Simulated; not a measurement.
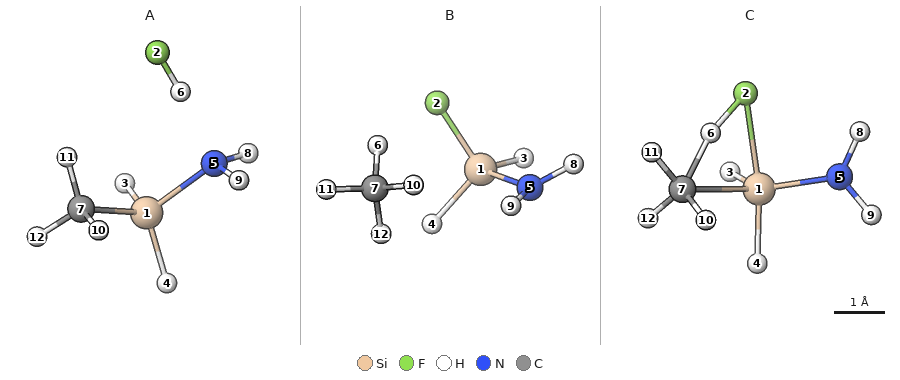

Three geometries of CH₈FNSi: a saddle point and the two minima that it joins, in shuffled order. A ball-and-stick model, seen at a tilt. Sticks join atoms that are closer than about 1.2 times the sum of their covalent radii (a little more with hydrogen).

Stationary points at PBE0-D4/def2-TZVP, single-point energies with CCSD(T)/CBS, PBE0-D4, r2SCAN0-D4, BLYP-D4, CAM-B3LYP-D4, PBE-D4 (def2-TZVPP where no basis is named). The energies are electronic, without zero-point or thermal terms, and both ends are the minima reached downhill from the saddle, with any fragments still in contact. CCSD(T)/CBS stands for a frozen-core estimate: MP2 correlation extrapolated from def2-TZVPP and def2-QZVPP, CCSD(T) minus MP2 from the smaller set.

Q: Identify the saddle point and describe the reaction.

A: Frame C is the saddle point. Counted by bonded pieces, B holds CH₄ + SiH₄NF and A holds CH₇NSi + HF. From B over the saddle to A, bonds form: Si1–C7 (3.89 → 2.10 → 1.86 Å), F2–H6 (2.82 → 1.20 → 0.96 Å). Bonds break: Si1–F2 (1.61 → 1.99 → 3.48 Å), H6–C7 (1.09 → 1.33 → 3.10 Å). The saddle has one imaginary mode, 954i cm⁻¹. With CCSD(T)/CBS the barrier is 293.5 kJ/mol from B and 173.4 kJ/mol from A, and A lies 120.0 kJ/mol above B.

```
       level  barrier from B (kJ/mol)  barrier from A (kJ/mol)  A less B (kJ/mol)
 CCSD(T)/CBS                    293.5                    173.4              120.0
     PBE0-D4                    267.6                    161.7              105.9
  r2SCAN0-D4                    280.4                    162.9              117.5
     BLYP-D4                    277.8                    161.6              116.2
CAM-B3LYP-D4                    292.6                    169.7              122.9
      PBE-D4                    247.8                    146.9              101.0
```

Against CCSD(T)/CBS, CAM-B3LYP-D4 comes closest on the barrier from B (−0.9 kJ/mol) and PBE-D4 misses most (−45.6 kJ/mol).

Limits of the set-up: the start holds two separate molecules, 2.7 Å apart at their closest, whose relative position is a soft coordinate.

Wall times with 12 atoms in the input, where recorded: BLYP-D4/def2-TZVPP (3 runs), 1.9 s each; PBE-D4/def2-TZVPP (3 runs), 1.9 s each; PBE0-D4/def2-TZVPP (3 runs), 2.7 to 4.3 s each; CAM-B3LYP-D4/def2-TZVPP (3 runs), 2.7 to 3.1 s each; r2SCAN0-D4/def2-TZVPP (3 runs), 4.2 to 5 s each; PBE0-D4/def2-TZVP vibrational analysis (3 runs), 2 to 2.2 min each. They ran on 4 threads of Arm Neoverse V1. Launch command: `dft run in.yaml --threads 4 --pin off --events-out ev --progress --plain --max-ram 9574MiB`. This isn't a like-for-like benchmark. The hosts were shared, so the times are rough. The program was a development build.
